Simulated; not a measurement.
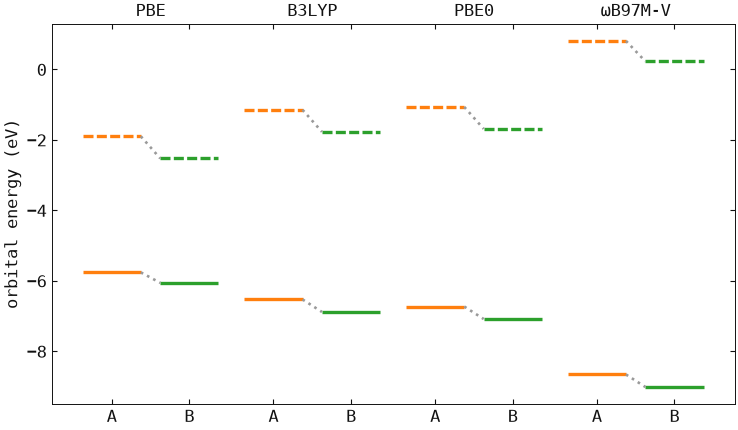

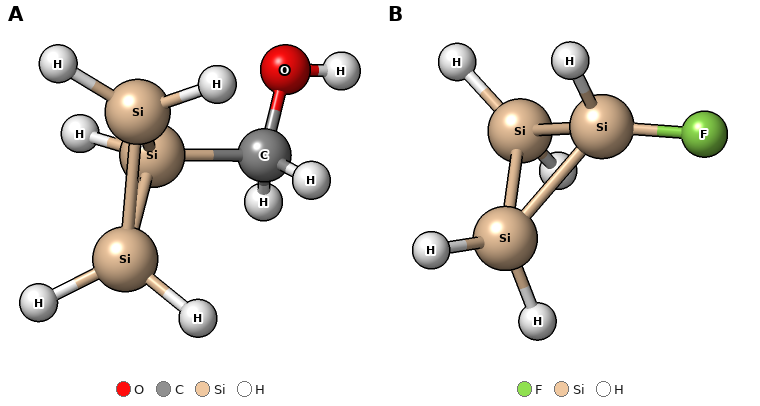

One change: A, CH₈OSi₃ (SMILES OC[SiH]1[SiH2][SiH2]1), becomes B, Si₃H₅F (SMILES F[SiH]1[SiH2][SiH2]1). CH₃O (bound through C) on Si is replaced by F. HOMO (solid) and LUMO (dashed) computed in def2-TZVPP at PBE0-D4/def2-TZVP geometries, both minima by their frequencies, gas phase. Empty levels above zero depend strongly on the basis.

**What does the change do to HOMO and LUMO?**

PBE: the HOMO falls by 0.30 eV, the LUMO falls by 0.63 eV, and the separation goes from 3.86 to 3.53 eV. B3LYP: the HOMO falls by 0.36 eV, the LUMO falls by 0.63 eV, and the separation goes from 5.38 to 5.11 eV. PBE0: the HOMO falls by 0.35 eV, the LUMO falls by 0.62 eV, and the separation goes from 5.67 to 5.40 eV. ωB97M-V: the HOMO falls by 0.36 eV, the LUMO falls by 0.58 eV, and the separation goes from 9.47 to 9.24 eV.

**Do the functionals agree on the effect?**

They agree on the direction for both levels; the HOMO shift lies between −0.36 and −0.30 eV and the LUMO shift between −0.63 and −0.58 eV, while the separations themselves differ by up to 5.7 eV between functionals.

Caveats: one conformer of each flexible molecule.
